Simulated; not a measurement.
# From PBE to G0W0: MoSi2N4/MoSi2N4 (MoSi2N4 type bilayer)

How far does one-shot GW move the PBE gap of MoSi2N4/MoSi2N4 (MoSi2N4 type bilayer)?

Program: an electronic-structure code. Level of theory: PBE, then G0W0 on it, plane waves, PAW. Results are calculated unless marked as measured.

## Step 1: The structure

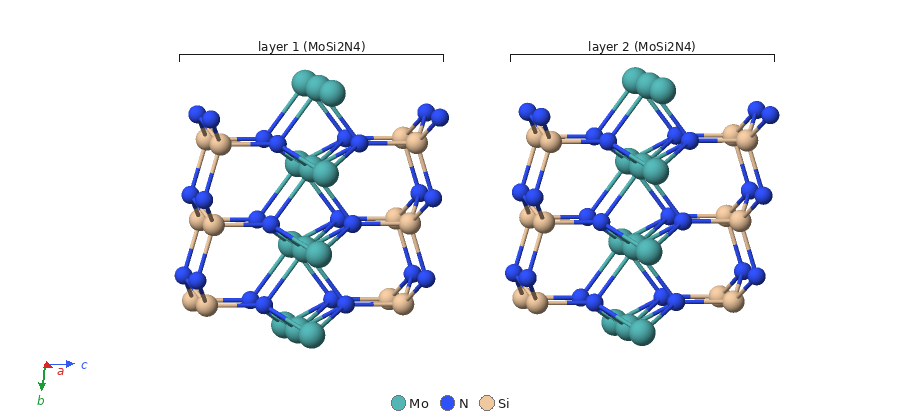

The cell as given, from the side, with the c axis across the page (molybdenum teal, nitrogen blue, silicon light orange). 2×3×1 cells are drawn. Bonds to atoms that aren't drawn are left out. Some periodic images of atoms are drawn too.

The cell holds 14 atoms: 2 Mo, 8 N and 4 Si. Its edges and angles: a = 2.910 Å, b = 2.910 Å, c = 61.400 Å, α = 90.0°, β = 90.0°, γ = 120.0°. Regions: layer 1 (MoSi2N4), 7 atoms (1 Mo, 4 N and 2 Si); layer 2 (MoSi2N4), 7 atoms (1 Mo, 4 N and 2 Si). Vacuum lies along c.

As a file:

```xyz
14
Lattice="2.9100 0.0000 0.0000 -1.4550 2.5201 0.0000 0.0000 0.0000 61.4000" Properties=species:S:1:pos:R:3
Mo    0.0000    0.0000   25.6500
N     0.0000    1.6801   26.9000
N     0.0000    1.6801   24.4000
Si    0.0000    1.6801   28.6500
Si    0.0000    1.6801   22.6500
N     1.4550    0.8400   29.1500
N     1.4550    0.8400   22.1500
Mo    0.0000    0.0000   35.7500
N     0.0000    1.6801   37.0000
N     0.0000    1.6801   34.5000
Si    0.0000    1.6801   38.7500
Si    0.0000    1.6801   32.7500
N     1.4550    0.8400   39.2500
N     1.4550    0.8400   32.2500
```

The start is a generated structure, not a measured one. At the settings of the band run the largest force is still 0.13 eV/Å. The Coulomb interaction is cut off across the vacuum.

## Step 2: Relaxation

Gaps follow bond lengths, so the structure is brought to rest first.

This step: DFT, PBE-D3(BJ), plane waves, PAW; PAW set soft_1.

input.yaml

```yaml
crystal:
  lattice:
    - [2.91, 0.0, 0.0]
    - [-1.455, 2.520133925, 0.0]
    - [0.0, 0.0, 61.4]
  atoms:
    - { symbol: Mo, position: [0.0, 0.0, 0.417752443] }
    - { symbol: "N", position: [0.3333333333, 0.6666666667, 0.4381107492] }
    - { symbol: "N", position: [0.3333333333, 0.6666666667, 0.3973941368] }
    - { symbol: Si, position: [0.3333333333, 0.6666666667, 0.4666123779] }
    - { symbol: Si, position: [0.3333333333, 0.6666666667, 0.3688925081] }
    - { symbol: "N", position: [0.6666666667, 0.3333333333, 0.4747557003] }
    - { symbol: "N", position: [0.6666666667, 0.3333333333, 0.3607491857] }
    - { symbol: Mo, position: [0.0, 0.0, 0.582247557] }
    - { symbol: "N", position: [0.3333333333, 0.6666666667, 0.6026058632] }
    - { symbol: "N", position: [0.3333333333, 0.6666666667, 0.5618892508] }
    - { symbol: Si, position: [0.3333333333, 0.6666666667, 0.6311074919] }
    - { symbol: Si, position: [0.3333333333, 0.6666666667, 0.5333876221] }
    - { symbol: "N", position: [0.6666666667, 0.3333333333, 0.6392508143] }
    - { symbol: "N", position: [0.6666666667, 0.3333333333, 0.5252442997] }
  periodic: [true, true, false]
kpoints:
  mp_grid: { grid: [9, 9, 1] }
hamiltonian:
  xc: pbe
  dispersion: d3bj
  pseudopotentials: { kind: paw, paw: { folder: soft_1 } }
scf:
  occupations: { method: fermi_dirac, width: 0.02 }
relax:
  f_tol: 0.01
  max_steps: 100
  cell: {}
output:
  write_density: true
  write_potential: true
  elf: true
  volumetric_format: npy
```

Launch:

```console
dft run input.yaml --threads 8 --pin off --max-ram 17510MiB --backend cpu --events-out ev --progress --plain --runs-dir out
```

Numbers of over 12 decimals in the logs are rounded to 6 here.

Log:

```text
Engine: dft, aarch64-unknown-linux-gnu
Pseudopotentials: kind: paw
Pseudopotential: Mo, paw, valence charge 14, recommended cutoff 420 eV (normal), soft_1/Mo.paw
Pseudopotential: N, paw, valence charge 5, recommended cutoff 420 eV (normal), soft_1/N.paw
Pseudopotential: Si, paw, valence charge 4, recommended cutoff 420 eV (normal), soft_1/Si.paw
Functional definition: PBE
  parameter kappa = 0.804
  parameter beta = 0.066725
  exchange = pbe_x(kappa = kappa, mu = beta*pi^2/3)
  correlation = pbe_c(beta = beta)
Crystal: 14 atoms, lattice volume = 450.282 Å³
Basis set: ecut = 420 eV, 8761 PW (Γ), exchange–correlation on 40×40×864 points (8 copies of the dense FFT grid, shifted against one another)
Bands: 56, of which v1, the nominal top of the filled ones, is band 42 counted from 1 (41 counted from 0)
Symmetry: 12 space group operations
Space group: P-6m2 (ITA 187), of the structure as read, at distance tolerance 7.7e-5 Å
k-points: 12 of 81 (time reversal used)
Non-local potential: Mo, projectors of the file, l = 0: 3, l = 1: 2, l = 2: 2, l = 3: 1
Non-local potential: N, projectors of the file, l = 0: 2, l = 1: 2, l = 2: 1
Non-local potential: Si, projectors of the file, l = 0: 2, l = 1: 2, l = 2: 1
PAW form: soft (Blöchl's): semilocal exchange-correlation on the pseudo side does not see the compensation charge
PAW one-centre angular grid: Mo, 590 points (default); XC on 64 Gauss nodes
PAW one-centre angular grid: N, 110 points (default); XC on 64 Gauss nodes
PAW one-centre angular grid: Si, 110 points (default); XC on 64 Gauss nodes
Initial density: superposition of atomic densities (neutral atoms: chi_scale 0, normalization atom)
Initial wavefunctions: pseudopotential atomic-orbital guess
Functional: x = pbe(κ = 0.804, μ = 0.219515), c = pbe(β = 0.066725)
SCF iter   1: F=—  HF=-15563.510789 eV  |F-HF|=—  |Δ(HF+E_count)|=         —  Δρ=1.17e-1  dr2=7.36e1  ethr=3.10e-3  ⟨swp⟩=14.0  Hψ=5319  notcnv=0  defer=10
preconditioner: auto → Resta (q_TF=auto, 2.062 Å⁻¹)  ε∞=2.1  [insulator: Δε(μ)=1.901 eV  Ē_g=13.568 eV  σ=0.020 eV  W_gap=1.00  n_scr=40 (ndim 8)  ℏωp=14.4 eV  f_vac=0.661  D(μ)=0.00/eV (n_scr^D=0)  ε∞_Penn≈2.1  vacuum switching on, ρ_ref=1.3e-2 e/Å³]
SCF iter   2: F=—  HF=-15549.099362 eV  |F-HF|=—  |Δ(HF+E_count)|=    1.44e1  Δρ=7.22e-2  dr2=3.63e1  ethr=3.10e-3  ⟨swp⟩=6.4  Hψ=2568  notcnv=0  defer=80
SCF iter   3: F=—  HF=-15544.618109 eV  |F-HF|=—  |Δ(HF+E_count)|=    4.48e0  Δρ=2.59e-2  dr2=3.50e0  ethr=3.10e-3  ⟨swp⟩=5.1  Hψ=1825  notcnv=0  defer=87
SCF iter   4: F=—  HF=-15544.019223 eV  |F-HF|=—  |Δ(HF+E_count)|=   5.99e-1  Δρ=1.15e-2  dr2=3.61e-1  ethr=3.10e-3  ⟨swp⟩=2.7  Hψ=1092  notcnv=0  defer=88
SCF iter   5: F=—  HF=-15544.063032 eV  |F-HF|=—  |Δ(HF+E_count)|=   4.38e-2  Δρ=5.17e-3  dr2=1.67e-1  ethr=4.30e-4  ⟨swp⟩=3.3  Hψ=1440  notcnv=0  defer=88
SCF iter   6: F=—  HF=-15544.036173 eV  |F-HF|=—  |Δ(HF+E_count)|=   2.69e-2  Δρ=2.03e-3  dr2=2.69e-2  ethr=1.99e-4  ⟨swp⟩=2.8  Hψ=1197  notcnv=0  defer=88
SCF iter   7: F=—  HF=-15544.039682 eV  |F-HF|=—  |Δ(HF+E_count)|=   3.51e-3  Δρ=1.36e-3  dr2=4.32e-2  ethr=3.20e-5  ⟨swp⟩=4.4  Hψ=1543  notcnv=0  defer=88
SCF iter   8: F=—  HF=-15544.034891 eV  |F-HF|=—  |Δ(HF+E_count)|=   4.79e-3  Δρ=2.99e-4  dr2=5.17e-4  ethr=3.20e-5  ⟨swp⟩=3.8  Hψ=981  notcnv=0  defer=88
SCF iter   9: F=—  HF=-15544.035147 eV  |F-HF|=—  |Δ(HF+E_count)|=   2.56e-4  Δρ=2.31e-4  dr2=3.45e-4  ethr=6.15e-7  ⟨swp⟩=3.4  Hψ=1490  notcnv=0  defer=88
SCF iter  10: F=—  HF=-15544.035098 eV  |F-HF|=—  |Δ(HF+E_count)|=   4.90e-5  Δρ=9.71e-5  dr2=7.55e-5  ethr=4.11e-7  ⟨swp⟩=3.0  Hψ=1074  notcnv=0  defer=88
SCF iter  11: F=—  HF=-15544.035160 eV  |F-HF|=—  |Δ(HF+E_count)|=   6.20e-5  Δρ=4.36e-5  dr2=8.53e-6  ethr=8.99e-8  ⟨swp⟩=3.5  Hψ=1290  notcnv=0  defer=88
SCF iter  12: F=—  HF=-15544.035159 eV  |F-HF|=—  |Δ(HF+E_count)|=   8.43e-7  Δρ=1.48e-5  dr2=1.13e-6  ethr=1.01e-8  ⟨swp⟩=3.2  Hψ=1404  notcnv=0  defer=88
SCF iter  13: F=-15544.035159 eV  HF=-15544.035159 eV  |F-HF|=2.27e-8  |Δ(HF+E_count)|=   8.11e-8  Δρ=3.68e-6  dr2=4.96e-8  ethr=1.19e-10  ⟨swp⟩=14.5  Hψ=7838  notcnv=0
SCF 1 converged in 13 iterations: F = -15544.035159 eV  dr2 = 4.96e-8
  greatest PAW one-centre occupation: 0.999 electrons in one spin orbital (limit 2), on the Mo atom at site 0 (counted from 0), in its partial waves of l = 0
relax step   1: F+E_penalty+E_count = -15544.03515926 eV  Δ(F+E_penalty+E_count) = +0.000e0 eV  max|allowed force component| = 3.681e-1 eV/Å  Δτ_max = 0.0000 Å  P = -9.003 N/m  Ω = 450.282 Å³  fix = [c, alpha, beta]  reactions: c +0.000 N/m  (13 SCF iters, dr2 threshold 1.00e-7 eV, accepted)
[...]
relax step   2: F+E_penalty+E_count = -15544.08664588 eV  Δ(F+E_penalty+E_count) = -5.149e-2 eV  max|allowed force component| = 2.360e-1 eV/Å  Δτ_max = 0.1946 Å  P = -1.999 N/m  Ω = 446.767 Å³  energy of the carried Pulay correction = +1.858e-3 eV  fix = [c, alpha, beta]  reactions: c +0.000 N/m  (10 SCF iters, dr2 threshold 1.40e-6 eV, accepted)
[...]
relax step   3: F+E_penalty+E_count = -15544.09282307 eV  Δ(F+E_penalty+E_count) = -6.177e-3 eV  max|allowed force component| = 7.730e-2 eV/Å  Δτ_max = 0.0257 Å  P = -0.352 N/m  Ω = 445.341 Å³  energy of the carried Pulay correction = +2.616e-3 eV  fix = [c, alpha, beta]  reactions: c +0.000 N/m  (7 SCF iters, dr2 threshold 1.40e-6 eV, accepted)
[...]
relax step   4: F+E_penalty+E_count = -15544.09176920 eV  Δ(F+E_penalty+E_count) = +1.054e-3 eV  max|allowed force component| = 1.681e-1 eV/Å  Δτ_max = 0.0237 Å  P = -0.472 N/m  Ω = 445.413 Å³  energy of the carried Pulay correction = +2.577e-3 eV  fix = [c, alpha, beta]  (8 SCF iters, dr2 threshold 3.73e-7 eV, rejected (line search))
[...]
relax step   5: F+E_penalty+E_count = -15544.09357116 eV  Δ(F+E_penalty+E_count) = -7.481e-4 eV  max|allowed force component| = 3.850e-3 eV/Å  Δτ_max = 0.0115 Å  P = -0.008 N/m  Ω = 445.075 Å³  energy of the carried Pulay correction = +2.758e-3 eV  fix = [c, alpha, beta]  reactions: c +0.000 N/m  (12 SCF iters, accepted)
[...]
relax step   6: F+E_penalty+E_count = -15544.09373690 eV  Δ(F+E_penalty+E_count) = -1.657e-4 eV  max|allowed force component| = 9.857e-3 eV/Å  Δτ_max = 0.0119 Å  P = +0.035 N/m  Ω = 445.041 Å³  energy of the carried Pulay correction = +2.776e-3 eV  fix = [c, alpha, beta]  reactions: c +0.000 N/m  (11 SCF iters, accepted)
[...]
relax step   7: F+E_penalty+E_count = -15544.09119576 eV  Δ(F+E_penalty+E_count) = +2.541e-3 eV  max|allowed force component| = 9.907e-3 eV/Å  Δτ_max = 0.0000 Å  P = -0.044 N/m  Ω = 445.041 Å³  fix = [c, alpha, beta]  reactions: c +0.000 N/m  stress off target by 4.39e-2 N/m on what of the cell is left free  SCF on the basis re-selected at this cell (its energy is not comparable with the rows above)  (8 SCF iters)
basis re-selected at this cell: Δ(F+E_penalty+E_count) = +2.541e-3 eV, ΔP = -0.079 N/m vs the last step (what re-selecting the basis moved, of the pressure what is left beyond the Pulay correction that the steps carried, after the strain that the cell walked since its last selection, with what the two solves' SCF thresholds leave and, on support functions, any second-order correction that the steps lacked; it is no m [...]
WARN: The output density's exchange-correlation potential varies sharply where the density is thin. Do not read a vacuum level from v_tot or v_xc, or from such a field of the output density. On a cell that repeats whose density bears no net charge and no dipole along the vacuum's axis use v_es (v_loc + v_h of the components); under efield.dipole_correction with no amplitude use v_es + v_field, which holds any externa [...]
SCF converged after 8 iterations
Free energy (F): -15544.091196 eV
Harris-Foulkes:  -15544.091196 eV  (|F-HF|=2.35e-10)
Internal energy: -15544.091196 eV  (E = F + TS)
E sigma→0 (E₀):  -15544.091196 eV
Fermi energy:    -4.485488 eV
--- Per-component energies (eV) ---
  E_band       = -1629.436835
  E_kinetic    = 2075.197916
  E_local      = -784004.003184  (includes V_loc(G=0)·N_el)
  E_nonlocal   = 656.476216
  E_hartree    = 390688.674863
  E_xc         = -1064.054045
  E_vxc        = -1246.990472  (∫ρ·V_xc dr)
  E_paw        = -9494.508364  (= ΣΔE_a)
  E_vpaw       = -487.474398  (= ΣTr[D̂ρ^β])
  E_aug_tail   = 0.007240  (compensation charges beyond the density's cutoff)
  E_ewald      = 385602.024257
  E_disp       = -3.906096  (pairwise vdW)
  E_smearing   = -0.000000  (= −TS)
  E_closure    = -0.000000  (closes the sum)
  Σ components = -15544.091196   (vs F -15544.091196, Δ=0.00e0)
--- Forces (eV/Å), atoms counted from 1 ---
  atom   1  Mo     0.00000000    -0.00000000     0.00172504
  atom   2  N     -0.00000000    -0.00000000    -0.00811976
  atom   3  N      0.00000000    -0.00000000     0.00990663
  atom   4  Si     0.00000000    -0.00000000     0.00414953
  atom   5  Si     0.00000000    -0.00000000    -0.00445919
  atom   6  N      0.00000000     0.00000000    -0.00028031
  atom   7  N     -0.00000000     0.00000000    -0.00009191
  atom   8  Mo    -0.00000000    -0.00000000    -0.00172504
  atom   9  N      0.00000000    -0.00000000    -0.00990663
  atom  10  N      0.00000000    -0.00000000     0.00811976
  atom  11  Si     0.00000000    -0.00000000     0.00445919
  atom  12  Si     0.00000000    -0.00000000    -0.00414953
  atom  13  N      0.00000000     0.00000000     0.00009191
  atom  14  N      0.00000000     0.00000000     0.00028031
  max |Σ_I F_I| component: 7.03e-16 eV/Å
--- 2D stress c σ (N/m, compression-positive) ---
       -0.043906       0.000000       0.000000
        0.000000      -0.043906       0.000000
        0.000000       0.000000       0.000000
  P = ½ c Tr σ = -0.0439 N/m
--- Band table (eV; the first three rows and the last of 12) ---
  k-point 0: bands = [... 38 lower, -7.8420, -7.5479, -5.4105, -5.3481, -2.5639, -2.5639, -2.5636, -2.5636, ... 10 higher]
  k-point 1: bands = [... 38 lower, -7.5777, -7.4202, -5.6466, -5.6190, -2.7593, -2.6998, -2.6049, -2.6046, ... 10 higher]
  k-point 2: bands = [... 38 lower, -7.7140, -7.5300, -6.3496, -6.3407, -2.6739, -2.6558, -2.6552, -2.6082, ... 10 higher]
  k-point 11: bands = [... 38 lower, -7.6625, -7.4936, -5.7117, -5.6883, -3.5961, -3.5960, -1.3032, -1.2688, ... 10 higher]
  ° read free of the cell's end (the report's vacuum.weakly_bound_levels)
--- Relaxed structure (6 steps of the walk, 5 accepted, 1 SCFs on fresh bases) ---
  F+E_penalty+E_count = -15544.09119576 eV   max|allowed force component| = 9.907e-3 eV/Å   (the final SCF, on the basis selected at the relaxed cell)
  cell:  # Å, volume = 445.0412 Å³
    - [2.893014, 0, 0.0]
    - [-1.446507, 2.505424, 0.0]
    - [0.0, 0.0, 61.4]
  atoms:
    - { symbol: Mo, position: [-4.7580986768957165e-17, -5.286776307823466e-17, 0.415583] }
    - { symbol: N, position: [0.333333, 0.666667, 0.435831] }
    - { symbol: N, position: [0.333333, 0.666667, 0.395329] }
    - { symbol: Si, position: [0.333333, 0.666667, 0.464155] }
    - { symbol: Si, position: [0.333333, 0.666667, 0.366995] }
    - { symbol: N, position: [0.666667, 0.333333, 0.472448] }
    - { symbol: N, position: [0.666667, 0.333333, 0.358672] }
    - { symbol: Mo, position: [-4.7580986768957165e-17, -5.286776307823466e-17, 0.584417] }
    - { symbol: N, position: [0.333333, 0.666667, 0.604671] }
    - { symbol: N, position: [0.333333, 0.666667, 0.564169] }
    - { symbol: Si, position: [0.333333, 0.666667, 0.633005] }
    - { symbol: Si, position: [0.333333, 0.666667, 0.535845] }
    - { symbol: N, position: [0.666667, 0.333333, 0.641328] }
    - { symbol: N, position: [0.666667, 0.333333, 0.527552] }
```

The job ended after 35 s (8 threads of Arm Neoverse V2, shared host; peak memory 1.4 GiB; 4.5 min of CPU time).

Step by step:

```csv
step,energy less that of the first step (eV),largest force component (eV/Å),volume (Å³)
1,0.0000,0.3681,450.28
2,-0.0515,0.2360,446.77
3,-0.0577,0.0773,445.34
4,-0.0566,0.1681,445.41
5,-0.0584,0.0039,445.07
6,-0.0586,0.0099,445.04
7*,-0.0560,0.0099,445.04
```

Relaxation steps marked * repeat the geometry before them on a plane-wave basis chosen anew for their cell, so energy and pressure can jump there. Relaxation step 4 was tried and not accepted.

Forces are held to the 12 operations that the run works with; a distortion that breaks them can't arise in this run.

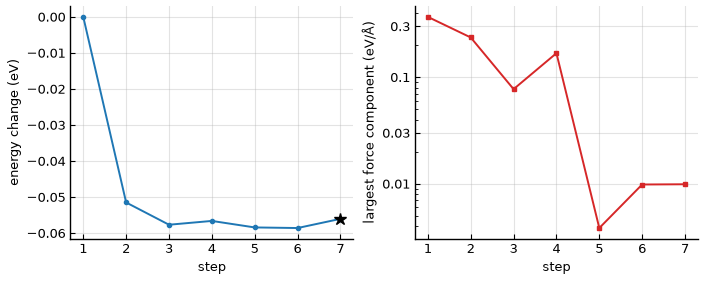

Energy and largest force along the relaxation. Stars mark steps on a basis chosen anew.

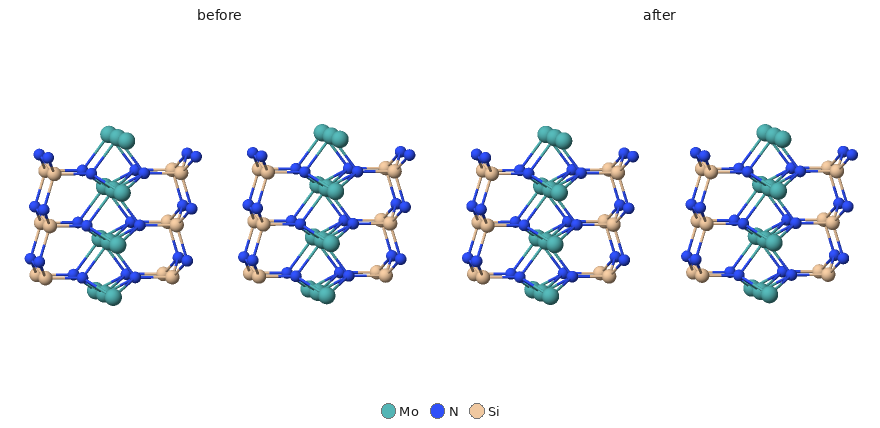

The structure before and after the relaxation, drawn at the same scale. Bonds to atoms that aren't drawn are left out.

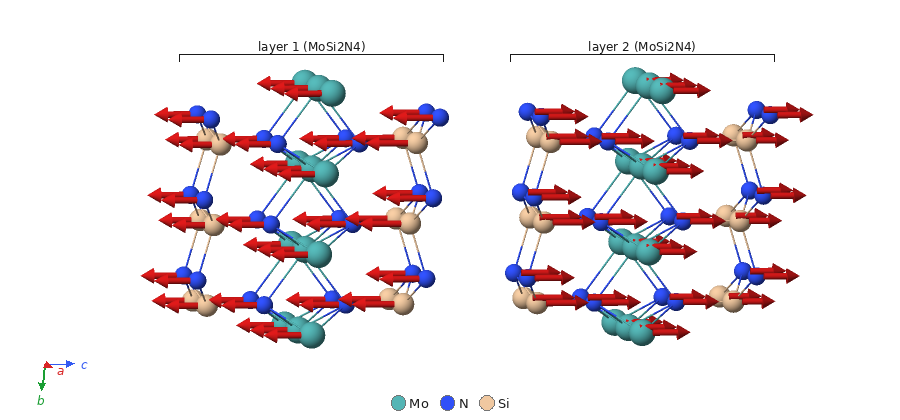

Displacements in the relaxation, exaggerated, measured against the changing cell; the longest in the cell stands for 0.15 Å. Bonds to atoms that aren't drawn are left out. 2×3×1 cells are drawn. Some periodic images of atoms are drawn too.

```csv
cell as run,before,after,change
a (Å),2.910,2.893,-0.6 %
b (Å),2.910,2.893,-0.6 %
```

The atoms that moved most (Å, along periodic axes as changes of fractional coordinates times the final cell, across vacuum about the mean position):

```csv
atom,dx,dy,dz,length
Si12,0.000,0.000,0.151,0.151
Si4,0.000,0.000,-0.151,0.151
N14,0.000,0.000,0.142,0.142
N6,0.000,0.000,-0.142,0.142
N10,0.000,0.000,0.140,0.140
N2,0.000,0.000,-0.140,0.140
Mo8,0.000,0.000,0.133,0.133
Mo1,0.000,0.000,-0.133,0.133
```

Final coordinates:

```xyz
14
Lattice="2.8930 0.0000 0.0000 -1.4465 2.5054 0.0000 0.0000 0.0000 61.4000" Properties=species:S:1:pos:R:3
Mo    0.0000    0.0000   25.5168
N     0.0000    1.6703   26.7600
N     0.0000    1.6703   24.2732
Si    0.0000    1.6703   28.4991
Si    0.0000    1.6703   22.5335
N     1.4465    0.8351   29.0083
N     1.4465    0.8351   22.0224
Mo    0.0000    0.0000   35.8832
N     0.0000    1.6703   37.1268
N     0.0000    1.6703   34.6400
Si    0.0000    1.6703   38.8665
Si    0.0000    1.6703   32.9009
N     1.4465    0.8351   39.3776
N     1.4465    0.8351   32.3917
```

(Continued in part 2 of 3.)

[Paths, hosts, dates, memory and timing lines, banners, echoed tables and standing remarks are left out of the program output.]

[Logs are printed without paths, hosts, clocks, repeated set-up lines and the standing remarks that a program may print on its own settings, such as how far it seeks lower states.]

[Runs of the session that timed out or met a known fault of the program may be left out.]

[Cells called generated may have been cut or substituted from an entry of the Crystallography Open Database or the Materials Project.]

[Hosts, paths, dates, database ids (printed as entryN), source tags and the programs' standing remarks are cut or masked in the printed files.]
